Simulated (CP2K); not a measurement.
**PM6 run of CH5OSi (SMILES [CH2][SiH2]O)**

What is the vertical ionisation energy of CH5OSi at PM6? 

Program for the calculation: CP2K 2026.2.

1 further run of the same task is left out (set aside as unsound or not needed).

### Step 1. The system as given

The species is CH5OSi (8 atoms), meant as a doublet with charge 0. As SMILES, `[CH2][SiH2]O`. The shape is that of a PBE0-D4/def2-TZVP optimisation. This is one conformer, not always the lowest.

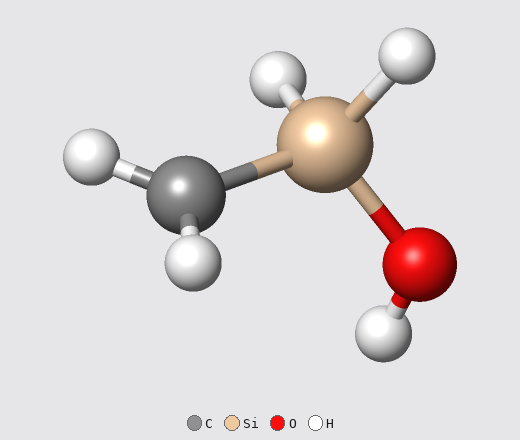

The structure, seen from a chosen angle (carbon grey, silicon light orange, oxygen red, hydrogen white).

### Step 2. A single-point energy at PM6

File molecule.pdb:

```
HETATM    1 C    MOL A   1      -0.862   0.518  -0.791  1.00  0.00           C
HETATM    2 Si   MOL A   1       0.654  -0.005   0.111  1.00  0.00          SI
HETATM    3 O    MOL A   1       0.303  -0.724   1.554  1.00  0.00           O
HETATM    4 H    MOL A   1      -0.971   0.417  -1.867  1.00  0.00           H
HETATM    5 H    MOL A   1      -1.703   0.992  -0.293  1.00  0.00           H
HETATM    6 H    MOL A   1       1.496   1.161   0.481  1.00  0.00           H
HETATM    7 H    MOL A   1       1.431  -0.912  -0.780  1.00  0.00           H
HETATM    8 H    MOL A   1      -0.256  -1.502   1.529  1.00  0.00           H
END
```

File job.inp:

```
&GLOBAL
  PROJECT_NAME job
  RUN_TYPE ENERGY
  PRINT_LEVEL MEDIUM
&END GLOBAL

&FORCE_EVAL
  METHOD QS
  &DFT
    CHARGE 0
    MULTIPLICITY 2
    UNRESTRICTED_KOHN_SHAM T
    ! Quickstep
    &QS
      METHOD PM6
      EPS_DEFAULT 1.0E-10
      &SE
        &COULOMB
          CUTOFF [angstrom] 50
          RC_RANGE [angstrom] 0
        &END COULOMB
        &EXCHANGE
          CUTOFF [angstrom] 50
          RC_RANGE [angstrom] 0
        &END EXCHANGE
      &END SE
    &END QS
    ! no periodic images
    &POISSON
      PERIODIC NONE
      POISSON_SOLVER ANALYTIC
    &END POISSON
    ! self-consistent field
    &SCF
      SCF_GUESS ATOMIC
      EPS_SCF 1.0E-06
      MAX_SCF 30
      &OT ON
        MINIMIZER DIIS
        PRECONDITIONER FULL_SINGLE_INVERSE
      &END OT
      &OUTER_SCF
        EPS_SCF 1.0E-06
        MAX_SCF 8
      &END OUTER_SCF
    &END SCF
    &PRINT
      &MOMENTS
        PERIODIC F
        REFERENCE COM
        MAX_MOMENT 1
      &END MOMENTS
      &MO_CUBES
        NLUMO 1
        NHOMO -1
        WRITE_CUBE F
      &END MO_CUBES
      &HIRSHFELD OFF
      &END HIRSHFELD
    &END PRINT
  &END DFT
  ! structure
  &SUBSYS
    ! box in angstrom
    &CELL
      ABC [angstrom] 19.2 18.7 19.4
      PERIODIC NONE
    &END CELL
    &TOPOLOGY
      COORD_FILE_NAME molecule.pdb
      COORD_FILE_FORMAT PDB
      CONN_FILE_FORMAT OFF
      &CENTER_COORDINATES
      &END CENTER_COORDINATES
    &END TOPOLOGY
  &END SUBSYS
&END FORCE_EVAL
```

On the command line:

```bash
$ OMP_NUM_THREADS=1 cp2k.psmp -i job.inp > job.out 2>&1
```

Output:

```text
CP2K| version string:                                       CP2K version 2026.2
[...]
 GLOBAL| Method name                                                        CP2K
[...]
 GLOBAL| Run type                                                         ENERGY
[...]
                             - Atoms:                                          8
[...]
                             - Spherical basis functions:                     22
[...]
 Number of electrons:                                                         10
[...]
     1 OT DIIS     0.80E-01    0.0     0.18040543       -16.5955126912 -1.66E+01
[...]
    23 OT DIIS     0.80E-01    0.0     0.00000095       -20.3942446925 -8.98E-11
  *** SCF run converged in    23 steps ***
  Core-core repulsion energy [eV]:                            815.98592130456825
  Core Hamiltonian energy [eV]:                              -909.35977940830139
  Two-electron integral energy [eV]:                         -923.16352537788327
  Electronic energy [eV]:                                   -1370.94154209724297
  Total energy [eV]:                                         -554.95562079267472
  Atomic reference energy [eV]:                               552.98208595257529
  Heat of formation [kcal/mol]:                               -45.51079818384401
[...]
 SE_DIPOLE| Moment [Debye]          1.40858370       1.00695244       0.94574486
 SE_DIPOLE| Derivative [a.u.]       0.00000000       0.00000000       0.00000000
 *** WARNING in qs_scf_post_se.F:140 :: Printing of MO cube files not ***
 *** implemented for Semi-Empirical method.                           ***
 ENERGY| Total FORCE_EVAL ( QS ) energy [hartree]            -20.394244692519159
[...]
```

Run time: 1.6 s. Hardware: 1 thread of Arm Neoverse N1, shared host; peak memory 0.14 GiB.

### Step 3. The singlet cation at the same level

molecule.pdb is that of step 2.

File gas.inp:

```
&GLOBAL
   PROJECT gas
   RUN_TYPE ENERGY
   PRINT_LEVEL MEDIUM
&END

&FORCE_EVAL
   METHOD QUICKSTEP
   &DFT
      CHARGE 1
      &QS
         METHOD PM6
         EPS_DEFAULT 1.0E-10
         &SE
            &COULOMB
               CUTOFF [angstrom] 50
               RC_RANGE [angstrom] 0
            &END
            &EXCHANGE
               CUTOFF [angstrom] 50
               RC_RANGE [angstrom] 0
            &END
         &END
      &END
      &POISSON
         PERIODIC NONE
         POISSON_SOLVER ANALYTIC
      &END
      &SCF
         SCF_GUESS ATOMIC
         EPS_SCF 1.0E-06
         MAX_SCF 30
         &OT
            MINIMIZER DIIS
            PRECONDITIONER FULL_SINGLE_INVERSE
         &END
         &OUTER_SCF
            EPS_SCF 1.0E-06
            MAX_SCF 8
         &END
      &END
      &PRINT
         &MOMENTS
            PERIODIC F
            REFERENCE COM
            MAX_MOMENT 1
         &END
         &MO_CUBES
            NLUMO 1
            NHOMO -1
            WRITE_CUBE F
         &END
         &HIRSHFELD OFF
         &END
      &END
   &END
   &SUBSYS
      &CELL
         ABC 19.2 18.7 19.4
         PERIODIC NONE
      &END
      &TOPOLOGY
         COORD_FILE_NAME molecule.pdb
         COORD_FILE_FORMAT PDB
         CONN_FILE_FORMAT OFF
         &CENTER_COORDINATES
         &END
      &END
   &END
&END
```

On the command line:

```bash
$ OMP_NUM_THREADS=1 cp2k.psmp -i gas.inp -o gas.out
```

Output:

```text
CP2K| version string:                                       CP2K version 2026.2
[...]
 GLOBAL| Method name                                                        CP2K
[...]
 GLOBAL| Run type                                                         ENERGY
[...]
                             - Atoms:                                          8
[...]
                             - Spherical basis functions:                     22
[...]
 Number of electrons:                                                         18
[...]
     1 OT DIIS     0.80E-01    0.0     0.38271237       -16.2858664262 -1.63E+01
[...]
    14 OT DIIS     0.80E-01    0.0     0.00000096       -20.0426440896 -4.23E-11
  *** SCF run converged in    14 steps ***
  Core-core repulsion energy [eV]:                            815.98592130456825
  Core Hamiltonian energy [eV]:                              -875.38393380873276
  Two-electron integral energy [eV]:                         -971.98013863444578
  Electronic energy [eV]:                                   -1361.37400312595560
  Total energy [eV]:                                         -545.38808182138735
  Atomic reference energy [eV]:                               552.98208595257529
  Heat of formation [kcal/mol]:                               175.12190937777501
[...]
 SE_DIPOLE| Moment [Debye]          4.39855658      -1.12381068       4.66322386
 SE_DIPOLE| Derivative [a.u.]       0.00000000       0.00000000       0.00000000
 *** WARNING in qs_scf_post_se.F:140 :: Printing of MO cube files not ***
 *** implemented for Semi-Empirical method.                           ***
 ENERGY| Total FORCE_EVAL ( QS ) energy [hartree]            -20.042644089561136
[...]
```

Run time: 0.85 s. Hardware: 1 thread of Arm Neoverse N1, shared host; peak memory 0.14 GiB.

### Step 4. Results

Level: PM6.

| quantity | value |
| --- | --- |
| doublet CH5OSi: total energy | -20.39424 Eh |
| doublet CH5OSi: dipole moment | 1.97 D |
| doublet CH5OSi: heat of formation | -45.5 kcal/mol |
| singlet cation: total energy | -20.04264 Eh |
| singlet cation: heat of formation | 175.1 kcal/mol |
| vertical ionisation energy (to the singlet cation) | 9.568 eV |

In words: Removing an electron at fixed nuclei costs 9.57 eV (221 kcal/mol). Only the singlet of the ionised species was computed; a triplet could lie lower.
